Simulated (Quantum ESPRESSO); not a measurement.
# 1T-PtSSe, 2 layers, AA stacking: a series in the field along the normal, part 3 of 4

What law, if any, do the results for 1T-PtSSe, 2 layers, AA stacking follow against the field along the normal?

Quantum ESPRESSO 7.5; plane-wave DFT, PBE, GBRV ultrasoft pseudopotentials.

So far. Step 2 (Variable-cell relaxation of the reference):  The last row is no step: it is a fresh SCF in the final cell with a new plane-wave basis, +0 meV from the row before.

**5. Bands along a path, 0 V/Å**

Bands along a path place the edges.

Contents of m0.bands.in:

```
&control
  prefix = 'm0.bands'
  outdir = './out'
  pseudo_dir = './pseudo'
  calculation = 'bands'
  tefield = .true.
  dipfield = .true.
/
&system
  ibrav = 0
  nat = 6
  ntyp = 3
  ecutwfc = 40
  ecutrho = 200
  occupations = 'smearing'
  smearing = 'fd'
  degauss = 0.002
  edir = 3
  emaxpos = 0.97
  eopreg = 0.04
  eamp = 0.0
  nbnd = 34
/
&electrons
  conv_thr = 1e-07
  mixing_beta = 0.4
  electron_maxstep = 120
  mixing_mode = 'local-TF'
/
ATOMIC_SPECIES
  Se  78.9710  se_pbe_v1.uspp.F.UPF
  Pt  195.0840  pt_pbe_v1.4.uspp.F.UPF
  S   32.0600  s_pbe_v1.4.uspp.F.UPF
CELL_PARAMETERS angstrom
  3.64745063900000 0.00000000000000 0.00000000000000
  -1.82372531900000 3.15878491200000 0.00000000000000
  0.00000000000000 0.00000000000000 24.44481529400000
ATOMIC_POSITIONS crystal
  Se  0.666666666700 0.333333333300 0.349423112100
  Pt  0.000000000000 0.000000000000 0.404610388400
  S   0.333333333300 0.666666666700 0.453220490700
  Se  0.666666666700 0.333333333300 0.549723202600
  Pt  0.000000000000 0.000000000000 0.603482801200
  S   0.333333333300 0.666666666700 0.653185158700
K_POINTS crystal_b
4
  0.0000000000 0.0000000000 0.0000000000 10
  0.5000000000 0.0000000000 0.0000000000 10
  0.3333333333 0.3333333333 0.0000000000 10
  0.0000000000 0.0000000000 0.0000000000 1
```

The run is started by

```
> cp -r out/m0.scf.save out/m0.bands.save
> cp out/m0.scf.xml out/m0.bands.xml
> OMP_NUM_THREADS=1 mpirun -n 4 pw.x -nk 4 -in m0.bands.in > m0.bands.out
```

What it wrote:

```text
[banner, memory and clock lines left out]
Program PWSCF v.7.5 starts

          URL

     Presently no symmetry can be used with electric field

     Atomic positions and unit cell read from directory:
     ./out/m0.bands.save/

     G-vector sticks info

     bravais-lattice index     =            0
     lattice parameter (alat)  =       6.8927  a.u.
     unit-cell volume          =    1900.6093 (a.u.)^3
     number of atoms/cell      =            6
     number of atomic types    =            3
     number of electrons       =        56.00
     number of Kohn-Sham states=           34
     kinetic-energy cutoff     =      40.0000  Ry
     charge density cutoff     =     200.0000  Ry
     Exchange-correlation=  SLA  PW   PBX  PBC
                           (   1   4   3   4   0   0   0)

     celldm(1)=   6.892683  celldm(2)=   0.000000  celldm(3)=   0.000000
     celldm(4)=   0.000000  celldm(5)=   0.000000  celldm(6)=   0.000000

     crystal axes: (cart. coord. in units of alat)
               a(1) = (   1.000000   0.000000   0.000000 )
               a(2) = (  -0.500000   0.866025   0.000000 )
               a(3) = (   0.000000   0.000000   6.701891 )

     reciprocal axes: (cart. coord. in units 2 pi/alat)
               b(1) = (  1.000000  0.577350 -0.000000 )
               b(2) = (  0.000000  1.154701  0.000000 )
               b(3) = (  0.000000 -0.000000  0.149212 )

     PseudoPot. # 1 for Se read from file:
     ./pseudo/se_pbe_v1.uspp.F.UPF
     Pseudo is Ultrasoft + core correction, Zval =  6.0
     Generated by new atomic code, or converted to UPF format
     Using radial grid of  877 points,  6 beta functions with:
                l(1) =   0
                l(2) =   0
                l(3) =   1
                l(4) =   1
                l(5) =   2
                l(6) =   2
     Q(r) pseudized with  8 coefficients,  rinner =    1.300   1.300   1.300
                                                       1.300   1.300

     PseudoPot. # 2 for Pt read from file:
     ./pseudo/pt_pbe_v1.4.uspp.F.UPF
     Pseudo is Ultrasoft + core correction, Zval = 16.0
     Generated by new atomic code, or converted to UPF format
     Using radial grid of  985 points,  6 beta functions with:
                l(1) =   0
                l(2) =   0
                l(3) =   1
                l(4) =   1
                l(5) =   2
                l(6) =   2
     Q(r) pseudized with  8 coefficients,  rinner =    1.300   1.300   1.300
                                                       1.300   1.300

     PseudoPot. # 3 for S  read from file:
     ./pseudo/s_pbe_v1.4.uspp.F.UPF
     Pseudo is Ultrasoft + core correction, Zval =  6.0
     Generated by new atomic code, or converted to UPF format
     Using radial grid of  907 points,  6 beta functions with:
                l(1) =   0
                l(2) =   0
                l(3) =   1
                l(4) =   1
                l(5) =   2
                l(6) =   2
     Q(r) pseudized with  8 coefficients,  rinner =    1.300   1.300   1.300
                                                       1.300   1.300

     atomic species   valence    mass     pseudopotential
     Se                6.00    78.97100     Se( 1.00)
     Pt               16.00   195.08400     Pt( 1.00)
     S                 6.00    32.06000     S ( 1.00)

     No symmetry found

   Cartesian axes

     site n.     atom                  positions (alat units)
         1        Se     tau(   1) = (   0.5000000   0.2886751   2.3417955  )
         2        Pt     tau(   2) = (   0.0000000   0.0000000   2.7116546  )
         3        S      tau(   3) = (   0.0000000   0.5773503   3.0374342  )
         4        Se     tau(   4) = (   0.5000000   0.2886751   3.6841848  )
         5        Pt     tau(   5) = (   0.0000000   0.0000000   4.0444757  )
         6        S      tau(   6) = (   0.0000000   0.5773503   4.3775755  )

     number of k points=    31  Fermi-Dirac smearing, width (Ry)=  0.0020
                       cart. coord. in units 2pi/alat
        k(    1) = (   0.0000000   0.0000000   0.0000000), wk =   0.0645161
        k(    2) = (   0.0500000   0.0288675   0.0000000), wk =   0.0645161
        k(    3) = (   0.1000000   0.0577350   0.0000000), wk =   0.0645161
        k(    4) = (   0.1500000   0.0866025   0.0000000), wk =   0.0645161
        k(    5) = (   0.2000000   0.1154701   0.0000000), wk =   0.0645161
        k(    6) = (   0.2500000   0.1443376   0.0000000), wk =   0.0645161
        k(    7) = (   0.3000000   0.1732051   0.0000000), wk =   0.0645161
        k(    8) = (   0.3500000   0.2020726   0.0000000), wk =   0.0645161
        k(    9) = (   0.4000000   0.2309401   0.0000000), wk =   0.0645161
        k(   10) = (   0.4500000   0.2598076   0.0000000), wk =   0.0645161
        k(   11) = (   0.5000000   0.2886751   0.0000000), wk =   0.0645161
        k(   12) = (   0.4833333   0.3175426   0.0000000), wk =   0.0645161
        k(   13) = (   0.4666667   0.3464102   0.0000000), wk =   0.0645161
        k(   14) = (   0.4500000   0.3752777   0.0000000), wk =   0.0645161
        k(   15) = (   0.4333333   0.4041452   0.0000000), wk =   0.0645161
        k(   16) = (   0.4166667   0.4330127   0.0000000), wk =   0.0645161
        k(   17) = (   0.4000000   0.4618802   0.0000000), wk =   0.0645161
        k(   18) = (   0.3833333   0.4907477   0.0000000), wk =   0.0645161
        k(   19) = (   0.3666667   0.5196152   0.0000000), wk =   0.0645161
        k(   20) = (   0.3500000   0.5484828   0.0000000), wk =   0.0645161
        k(   21) = (   0.3333333   0.5773503   0.0000000), wk =   0.0645161
        k(   22) = (   0.3000000   0.5196152   0.0000000), wk =   0.0645161
        k(   23) = (   0.2666667   0.4618802   0.0000000), wk =   0.0645161
        k(   24) = (   0.2333333   0.4041452   0.0000000), wk =   0.0645161
        k(   25) = (   0.2000000   0.3464102   0.0000000), wk =   0.0645161
        k(   26) = (   0.1666667   0.2886751   0.0000000), wk =   0.0645161
        k(   27) = (   0.1333333   0.2309401   0.0000000), wk =   0.0645161
        k(   28) = (   0.1000000   0.1732051   0.0000000), wk =   0.0645161
        k(   29) = (   0.0666667   0.1154701   0.0000000), wk =   0.0645161
        k(   30) = (   0.0333333   0.0577350   0.0000000), wk =   0.0645161
        k(   31) = (   0.0000000   0.0000000   0.0000000), wk =   0.0645161

     Dense  grid:    90843 G-vectors     FFT dimensions: (  32,  32, 216)

     Smooth grid:    64853 G-vectors     FFT dimensions: (  27,  27, 192)

     The potential is recalculated from file :
     ./out/m0.bands.save/charge-density

     negative rho (up, down):  3.438E-01 0.000E+00

[...]
-52.4136 -52.4023 -52.3248 -52.0442 -52.0328 -51.9513 -12.2371 -12.0804
   -11.8258 -11.3306  -5.9698  -5.5619  -4.4874  -4.0682  -4.0335  -3.6989
    -3.1009  -2.7028  -1.9293  -1.9261  -1.7976  -1.7107  -1.5079  -1.5035
    -1.3514  -1.1296  -0.9354  -0.1527   2.7387   2.9253   3.3925   3.7600
     5.6588   6.1123

          k = 0.4833 0.3175 0.0000 (  8138 PWs)   bands (ev):

   -52.4136 -52.4024 -52.3248 -52.0441 -52.0329 -51.9513 -12.2319 -12.0778
   -11.8254 -11.3297  -5.9577  -5.5517  -4.5039  -4.0927  -3.9967  -3.6909
    -3.1011  -2.7088  -2.0320  -1.9082  -1.8297  -1.7843  -1.5255  -1.4153
    -1.3500  -1.2304  -0.7538  -0.1454   2.7169   2.8994   3.3916   3.7158
     5.6967   6.1580

          k = 0.4667 0.3464 0.0000 (  8135 PWs)   bands (ev):

   -52.4134 -52.4027 -52.3248 -52.0440 -52.0332 -51.9512 -12.2165 -12.0704
   -11.8244 -11.3269  -5.9216  -5.5215  -4.5451  -4.1308  -3.9273  -3.6699
    -3.1048  -2.7339  -2.2616  -1.9380  -1.9348  -1.8011  -1.5680  -1.4728
    -1.3325  -1.1042  -0.5195  -0.1247   2.6568   2.8291   3.3730   3.6154
     5.8023   6.2778

          k = 0.4500 0.3753 0.0000 (  8133 PWs)   bands (ev):

   -52.4132 -52.4032 -52.3248 -52.0437 -52.0337 -51.9512 -12.1916 -12.0589
   -11.8231 -11.3222  -5.8622  -5.4716  -4.5965  -4.1742  -3.8455  -3.6412
    -3.1220  -2.8115  -2.5008  -2.1146  -1.9838  -1.8232  -1.6290  -1.4373
    -1.2786  -0.9649  -0.3268  -0.0891   2.5784   2.7199   3.2909   3.5428
     5.9565   6.4296

          k = 0.4333 0.4041 0.0000 (  8127 PWs)   bands (ev):

   -52.4128 -52.4039 -52.3247 -52.0434 -52.0344 -51.9512 -12.1587 -12.0446
   -11.8218 -11.3151  -5.7805  -5.4027  -4.6482  -4.2184  -3.7807  -3.6050
    -3.1714  -2.9904  -2.6315  -2.3448  -2.0314  -1.8033  -1.6570  -1.4207
    -1.1750  -0.8620  -0.2188  -0.0214   2.5075   2.5703   3.1645   3.5192
     6.1320   6.5824

          k = 0.4167 0.4330 0.0000 (  8133 PWs)   bands (ev):

   -52.4124 -52.4047 -52.3247 -52.0429 -52.0352 -51.9511 -12.1198 -12.0287
   -11.8214 -11.3057  -5.6786  -5.3161  -4.6948  -4.2595  -3.8033  -3.5513
    -3.2714  -3.1708  -2.6900  -2.5232  -2.0830  -1.7814  -1.6850  -1.4015
    -1.0523  -0.7892  -0.1953   0.0656   2.3748   2.4746   3.0561   3.5035
     6.2827   6.7488

          k = 0.4000 0.4619 0.0000 (  8135 PWs)   bands (ev):

   -52.4119 -52.4056 -52.3246 -52.0424 -52.0361 -51.9511 -12.0775 -12.0123
   -11.8229 -11.2942  -5.5595  -5.2133  -4.7338  -4.2958  -3.9543  -3.5787
    -3.3400  -3.2360  -2.7436  -2.6042  -2.1405  -1.8141  -1.6884  -1.3653
    -0.9349  -0.7311  -0.2099   0.1272   2.1860   2.4500   2.9872   3.4797
     6.3651   6.9571

          k = 0.3833 0.4907 0.0000 (  8121 PWs)   bands (ev):

   -52.4113 -52.4065 -52.3246 -52.0418 -52.0370 -51.9510 -12.0363 -11.9950
   -11.8275 -11.2817  -5.4287  -5.0971  -4.7645  -4.3294  -4.1694  -3.7725
    -3.2877  -3.1973  -2.7973  -2.6138  -2.2032  -1.8977  -1.6829  -1.3126
    -0.8440  -0.6680  -0.2379   0.1505   2.0218   2.4269   2.9640   3.4461
     6.3875   7.1891

          k = 0.3667 0.5196 0.0000 (  8127 PWs)   bands (ev):

   -52.4106 -52.4074 -52.3246 -52.0411 -52.0379 -51.9510 -12.0062 -11.9711
   -11.8363 -11.2699  -5.2964  -4.9728  -4.7885  -4.3884  -4.3594  -3.9757
    -3.2409  -3.1021  -2.8316  -2.5973  -2.2686  -1.9990  -1.6893  -1.2570
    -0.7845  -0.6032  -0.2614   0.1395   1.9036   2.3941   2.9799   3.4078
     6.3815   7.3978

          k = 0.3500 0.5485 0.0000 (  8125 PWs)   bands (ev):

   -52.4099 -52.4083 -52.3246 -52.0405 -52.0388 -51.9510 -11.9924 -11.9412
   -11.8490 -11.2610  -5.1842  -4.8617  -4.8057  -4.5251  -4.4410  -4.1083
    -3.2060  -3.0256  -2.8335  -2.5750  -2.3298  -2.0880  -1.7015  -1.2156
    -0.7419  -0.5722  -0.2597   0.1076   1.8386   2.3617   3.0099   3.3758
     6.3701   7.5368

          k = 0.3333 0.5774 0.0000 (  8121 PWs)   bands (ev):

   -52.4092 -52.4091 -52.3245 -52.0399 -52.0395 -51.9510 -11.9883 -11.9251
   -11.8576 -11.2575  -5.1366  -4.8436  -4.7819  -4.5575  -4.5102  -4.1453
    -3.1916  -3.0042  -2.8180  -2.5633  -2.3606  -2.1259  -1.7080  -1.2007
    -0.7206  -0.5742  -0.2464   0.0862   1.8202   2.3474   3.0241   3.3637
     6.3650   7.5812

          k = 0.3000 0.5196 0.0000 (  8145 PWs)   bands (ev):

   -52.4104 -52.4076 -52.3246 -52.0409 -52.0381 -51.9510 -12.0230 -11.9728
   -11.8311 -11.2735  -5.2300  -4.9065  -4.8098  -4.4740  -4.3308  -4.0429
    -3.2570  -3.0551  -2.9150  -2.5998  -2.2441  -1.9595  -1.6703  -1.2413
    -0.8137  -0.5518  -0.3049   0.1985   1.8573   2.4144   2.9846   3.3820
     6.3872   7.4841

          k = 0.2667 0.4619 0.0000 (  8145 PWs)   bands (ev):

   -52.4109 -52.4059 -52.3247 -52.0415 -52.0364 -51.9512 -12.1790 -12.0266
   -11.8112 -11.3138  -5.2701  -4.9492  -4.7921  -4.3355  -4.2005  -3.8228
    -3.3893  -3.2303  -2.9760  -2.6813  -1.9978  -1.6174  -1.5703  -1.2689
    -0.9475  -0.6504  -0.2151   0.4049   1.9179   2.5337   2.9747   3.3398
     6.4428   7.3616

          k = 0.2333 0.4041 0.0000 (  8143 PWs)   bands (ev):

   -52.4105 -52.4044 -52.3249 -52.0411 -52.0349 -51.9514 -12.4156 -12.1344
   -11.8122 -11.3458  -5.1725  -4.9074  -4.7170  -4.3048  -4.1502  -3.7006
    -3.4676  -3.3952  -2.9757  -2.7587  -1.7951  -1.4317  -1.3836  -1.1979
    -0.8472  -0.5779  -0.0489   0.5988   2.0046   2.5375   2.9796   3.2743
     6.5198   7.3066

          k = 0.2000 0.3464 0.0000 (  8111 PWs)   bands (ev):

   -52.4092 -52.4029 -52.3252 -52.0398 -52.0334 -51.9517 -12.6997 -12.3206
   -11.8213 -11.3411  -5.0393  -4.8968  -4.4931  -4.3775  -4.1405  -3.7190
    -3.5394  -3.4025  -2.9576  -2.8079  -1.8138  -1.4258  -1.1347  -0.8329
    -0.4789  -0.2698   0.1282   0.7513   2.1444   2.4143   2.8045   3.3382
     6.6233   7.1294

          k = 0.1667 0.2887 0.0000 (  8119 PWs)   bands (ev):

   -52.4073 -52.4016 -52.3256 -52.0378 -52.0321 -51.9521 -12.9978 -12.5589
   -11.8299 -11.3041  -5.0902  -4.7439  -4.5909  -4.2932  -4.0983  -3.7710
    -3.5061  -3.2936  -2.8703  -2.8573  -1.8319  -1.4443  -0.7245  -0.4207
    -0.1130   0.0095   0.3971   0.8701   2.1425   2.3543   2.7791   3.3281
     6.5558   6.8759

          k = 0.1333 0.2309 0.0000 (  8099 PWs)   bands (ev):

   -52.4049 -52.4005 -52.3260 -52.0354 -52.0310 -51.9525 -13.2793 -12.8065
   -11.8374 -11.2511  -5.1387  -4.7711  -4.7162  -4.3217  -4.1952  -3.7446
    -3.2325  -3.1198  -2.7842  -2.7048  -1.7590  -1.3736  -0.3037  -0.1763
    -0.0518   0.3558   0.6586   1.0290   1.9850   2.6363   2.9091   3.2408
     6.1620   6.9345

          k = 0.1000 0.1732 0.0000 (  8065 PWs)   bands (ev):

   -52.4025 -52.3996 -52.3263 -52.0330 -52.0301 -51.9528 -13.5203 -13.0287
   -11.8446 -11.1960  -5.1481  -4.9075  -4.8031  -4.4157  -4.3677  -3.8020
    -2.9150  -2.8939  -2.5196  -2.5052  -1.5700  -1.1863  -0.2767  -0.0726
     0.0916   0.5357   0.7314   1.2800   2.2111   2.9034   2.9813   3.3602
     5.7989   6.6118

          k = 0.0667 0.1155 0.0000 (  8039 PWs)   bands (ev):

   -52.4004 -52.3990 -52.3266 -52.0309 -52.0295 -51.9531 -13.7035 -13.2020
   -11.8511 -11.1494  -5.1427  -4.9894  -4.8989  -4.5126  -4.5009  -3.9326
    -2.6943  -2.6600  -2.3140  -2.2788  -1.2611  -0.9119  -0.4434   0.0107
     0.1486   0.5893   0.6943   1.4521   2.6501   2.9432   3.3214   3.6382
     5.4968   6.2855

          k = 0.0333 0.0577 0.0000 (  8003 PWs)   bands (ev):

   -52.3990 -52.3986 -52.3268 -52.0294 -52.0291 -51.9533 -13.8177 -13.3113
   -11.8558 -11.1184  -5.1618  -4.9987  -4.9664  -4.5785  -4.5744  -4.0420
    -2.5492  -2.5320  -2.1716  -2.1542  -0.9742  -0.8491  -0.2751   0.0841
     0.1198   0.5874   0.6244   1.3262   3.0425   3.1867   3.6850   3.8414
     5.2750   5.9616

          k = 0.0000 0.0000 0.0000 (  8031 PWs)   bands (ev):

   -52.3985 -52.3985 -52.3269 -52.0290 -52.0290 -51.9534 -13.8565 -13.3487
   -11.8575 -11.1076  -5.1761  -4.9903  -4.9903  -4.5988  -4.5988  -4.0838
    -2.4958  -2.4958  -2.1184  -2.1184  -0.9474  -0.8089  -0.0293   0.0962
     0.0962   0.5765   0.5765   1.1832   3.2651   3.2651   3.9007   3.9007
     5.1875   5.7679

     XML data file, pseudopotentials, collected wavefunctions

                                        0.00s GPU  (     555 calls)
[key lines of the parts left out:]
Dipole field         -0.0009 Ry au,
```

Elapsed: 2.5 min, on 4 MPI ranks of Arm Neoverse N1, shared host; peak memory 0.45 GiB; 10 min of CPU time.

This step gave:

- valence top, on the run's zero: 1.452 eV
- gap by band count: 0.3681 eV

Band numbers count within the set of bands kept for display. Electronic bands along the path, in eV, zero at the highest filled level of the SCF mesh; v1 is the highest filled band, c1 the lowest empty one:

```csv
point,v4,v3,v2,v1,c1,c2,c3,c4
Γ,-1.31,-0.83,-0.83,-0.23,1.85,1.85,2.49,2.49
M,-2.76,-2.54,-2.35,-1.56,1.33,1.51,1.98,2.35
K,-2.13,-1.99,-1.66,-1.32,0.41,0.94,1.61,1.95
Γ,-1.31,-0.83,-0.83,-0.23,1.85,1.85,2.49,2.49
```

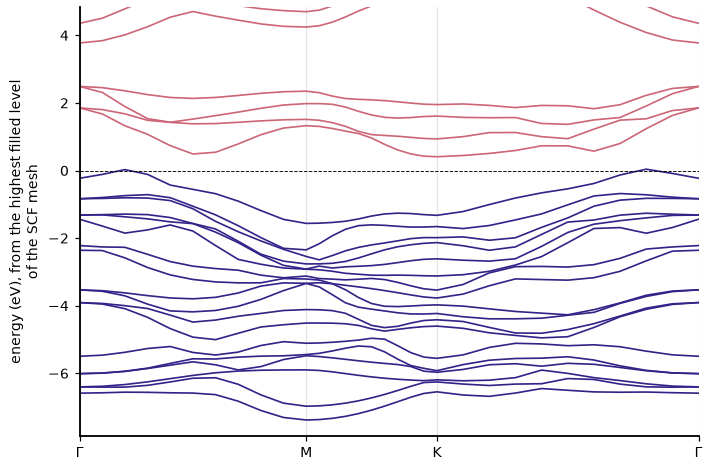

Electronic bands along the path; lines of filled and empty bands in two colours.

Along this path the valence top lies between K and Γ and the conduction bottom at K.

**6. SCF with pw.x, 0.05 V/Å**

Contents of m1.scf.in:

```
&control
  prefix = 'm1.scf'
  outdir = './out'
  pseudo_dir = './pseudo'
  calculation = 'scf'
  tprnfor = .true.
  tefield = .true.
  dipfield = .true.
/
&system
  ibrav = 0
  nat = 6
  ntyp = 3
  ecutwfc = 40
  ecutrho = 200
  occupations = 'smearing'
  smearing = 'fd'
  degauss = 0.002
  edir = 3
  emaxpos = 0.97
  eopreg = 0.04
  eamp = 0.00097235
  nbnd = 34
/
&electrons
  conv_thr = 1e-09
  mixing_beta = 0.4
  electron_maxstep = 120
  mixing_mode = 'plain'
  startingpot = 'file'
/
ATOMIC_SPECIES
  Se  78.9710  se_pbe_v1.uspp.F.UPF
  Pt  195.0840  pt_pbe_v1.4.uspp.F.UPF
  S   32.0600  s_pbe_v1.4.uspp.F.UPF
CELL_PARAMETERS angstrom
  3.64745063900000 0.00000000000000 0.00000000000000
  -1.82372531900000 3.15878491200000 0.00000000000000
  0.00000000000000 0.00000000000000 24.44481529400000
ATOMIC_POSITIONS crystal
  Se  0.666666666700 0.333333333300 0.349423112100
  Pt  0.000000000000 0.000000000000 0.404610388400
  S   0.333333333300 0.666666666700 0.453220490700
  Se  0.666666666700 0.333333333300 0.549723202600
  Pt  0.000000000000 0.000000000000 0.603482801200
  S   0.333333333300 0.666666666700 0.653185158700
K_POINTS automatic
  12 12 1 0 0 0
```

The run is started by

```
> cp -r out/m0.scf.save out/m1.scf.save
> OMP_NUM_THREADS=1 mpirun -n 4 pw.x -nk 4 -in m1.scf.in > m1.scf.out
```

What it wrote:

```text
[banner, memory and clock lines left out]
Program PWSCF v.7.5 starts
[...]
number of electrons       =        56.00
     number of Kohn-Sham states=           34
     kinetic-energy cutoff     =      40.0000  Ry
     charge density cutoff     =     200.0000  Ry
[...]
number of k points=    74  Fermi-Dirac smearing, width (Ry)=  0.0020
[...]
Dense  grid:    90843 G-vectors     FFT dimensions: (  32,  32, 216)
[...]
The initial density is read from file :
[...]
negative rho (up, down):  3.438E-01 0.000E+00
[...]
Starting wfcs are   40 randomized atomic wfcs
[...]
negative rho (up, down):  3.439E-01 0.000E+00
[...]
estimated scf accuracy    <       0.01687020 Ry
[...]
negative rho (up, down):  3.439E-01 0.000E+00
[...]
estimated scf accuracy    <       0.74705442 Ry
[...]
negative rho (up, down):  3.439E-01 0.000E+00
[...]
estimated scf accuracy    <       0.00039555 Ry
[...]
negative rho (up, down):  3.439E-01 0.000E+00
[...]
estimated scf accuracy    <       0.00004689 Ry
[...]
negative rho (up, down):  3.439E-01 0.000E+00
[...]
estimated scf accuracy    <       0.00001502 Ry
[...]
negative rho (up, down):  3.438E-01 0.000E+00
[...]
estimated scf accuracy    <       0.00000321 Ry
[...]
negative rho (up, down):  3.438E-01 0.000E+00
[...]
estimated scf accuracy    <       0.00000108 Ry
[...]
negative rho (up, down):  3.438E-01 0.000E+00
[...]
estimated scf accuracy    <       0.00000026 Ry
[...]
negative rho (up, down):  3.438E-01 0.000E+00
[...]
estimated scf accuracy    <       0.00000004 Ry
[...]
negative rho (up, down):  3.438E-01 0.000E+00
[...]
estimated scf accuracy    <          3.0E-09 Ry
[...]
negative rho (up, down):  3.438E-01 0.000E+00
[...]
Computed dipole along edir(3) :
        Dipole               -0.0760 Ry au,         -0.1931 Debye
        Dipole field         -0.0005 Ry au,
        E field amplitude [Ha a.u.]:  9.7235E-04
        Potential amp.        0.1308 Ry
        Total length         44.3462 bohr
[...]
the Fermi energy is     1.6371 ev
!    total energy              =    -556.94266456 Ry
     estimated scf accuracy    <          1.3E-10 Ry
     smearing contrib. (-TS)   =      -0.00000143 Ry
     internal energy E=F+TS    =    -556.94266312 Ry
[...]
one-electron contribution =   -3077.88836184 Ry
     hartree contribution      =    1549.99769437 Ry
     xc contribution           =    -190.03246728 Ry
     ewald contribution        =    1160.98028574 Ry
     electric field correction =       0.00018588 Ry
     convergence has been achieved in  11 iterations
     negative rho (up, down):  3.438E-01 0.000E+00
[...]
Total force =     0.008740     Total SCF correction =     0.000023
[...]
```

Elapsed: 5.9 min, on 4 MPI ranks; peak memory 0.96 GiB.

This step gave:

| Property | Result |
| --- | --- |
| free energy | -7577.5910 eV |
| Fermi energy | 1.637 eV |
| dipole along the normal | -0.04020 e·Å |
| valence top, on the run's zero | 1.417 eV |
| gap by band count | 0.4033 eV |

(Continued in part 4 of 4.)

[Logs are printed without paths, hosts, clocks, repeated set-up lines and the standing remarks that a program may print on its own settings, such as how far it seeks lower states.]

[Hosts, paths, dates, database ids (printed as entryN), source tags and the programs' standing remarks are cut or masked in the printed files.]

[Maps of the electrostatic potential energy from the unnamed code leave out the sawtooth potential of an applied field or a dipole correction, so their vacuum need not be flat; planar profiles and work functions include it.]
